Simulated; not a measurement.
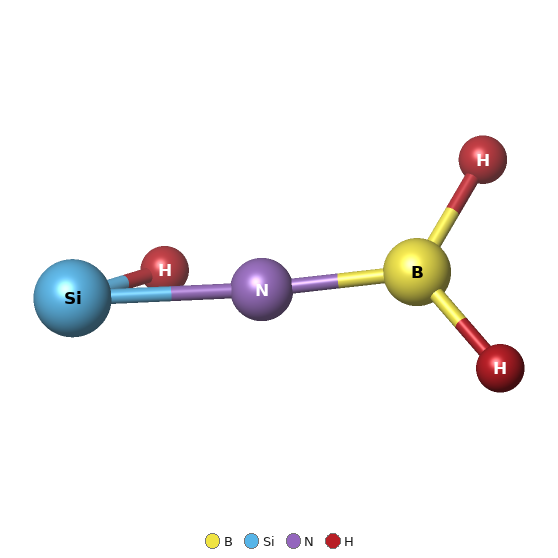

The structure as it stands in the input.

The calculation was set up as follows.

```yaml
crystal:
  periodic: [false, false, false]
  atoms:
    - {symbol: B, position_ang: [0.793022, -0.172790, -0.740467]}
    - {symbol: Si, position_ang: [-1.649179, -0.271228, 0.977676]}
    - {symbol: N, position_ang: [-0.278818, -0.136882, 0.084284]}
    - {symbol: H, position_ang: [1.810719, -0.791863, -0.456017]}
    - {symbol: H, position_ang: [0.807319, 0.418916, -1.812633]}
    - {symbol: H, position_ang: [-0.596377, -0.133636, 1.053586]}
basis:
  gaussian: {orbitals: def2-SVPD}
total_charge: -1
hamiltonian: {xc: pbe, dispersion: d4}
relax: {f_tol: 0.03, max_steps: 250}
```

It was started with:

```sh
dft run in.yaml --threads 2 --pin off --events-out ev --progress --plain --max-ram 4352MiB
```

Result (its end):

```
mean field -10082.47741167 eV, -370.5242107301 hartree, gradient 2.3e-5 eV, S^2 0.000000; 1 other end points of the search recorded, 0 dependent functions left out
the calculation of the forces begins
reference -10082.47745484 eV, -370.5242123167 hartree; 15, 15 occupied and 73, 73 virtual orbitals, 754 factors
Total energy: -10082.60358861 eV, -370.5288476473 hartree
Atom 0 at     0.910832    -0.321709    -0.937785 Å, force     0.007374     0.012865     0.003608 eV/Å
Atom 1 at    -1.523960    -0.462046     0.869124 Å, force    -0.012797     0.000388     0.014125 eV/Å
Atom 2 at    -0.146710    -0.321314    -0.078594 Å, force     0.005448    -0.003673    -0.007819 eV/Å
Atom 3 at     1.909362    -1.035511    -0.754030 Å, force     0.003129    -0.008496    -0.001811 eV/Å
Atom 4 at     0.940075     0.400390    -1.946940 Å, force    -0.000611    -0.000048    -0.006442 eV/Å
Atom 5 at    -1.202912     0.652707     1.954655 Å, force    -0.002544    -0.001036    -0.001661 eV/Å
Dipole moment:    -0.126521     0.012996     0.118293 e Å
```

Run time: the calculation behind this (6 atoms in its input) took 18 s on 2 threads of Arm Neoverse V2. The host was shared, so the time is rough. The program was a development build.
